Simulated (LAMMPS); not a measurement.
# Quenching a melt: amorphous Si₀.₈₀Ge₀.₂₀

141 atoms are held at 3500 K as a melt and then, over the shaded 320 ps, cooled to 300 K at 10 K/ps at fixed volume, with Tersoff's potential (1989) in LAMMPS; the cell has 2.91 g/cm³. Dots are single snapshots, and so few atoms make the temperature jump about.

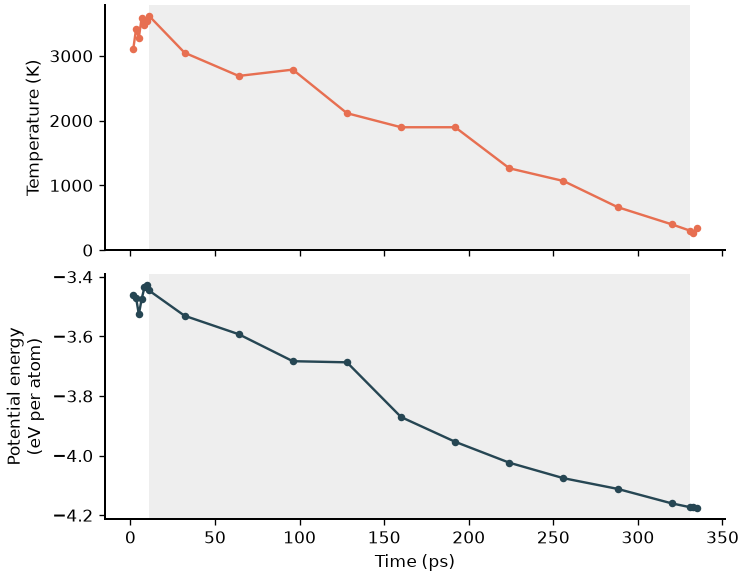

From the melt to the end the potential energy falls by 0.71 eV per atom. Atoms that swing about fixed places lose 3/2 k_B of it for each kelvin, 0.41 eV from the mean 3501 K of the melt to 302 K; the other 0.30 eV goes with the change of structure, and with the wider swings of a melt. 10 K/ps is 1 × 10¹³ K/s, far faster than a laboratory can cool a melt.

Values given without a source come from calculations.

Cost of the run (LAMMPS, preparing the cell, Si113Ge28, 141 atoms): 76 s of wall time on 1 thread of Arm Neoverse V2, shared host.
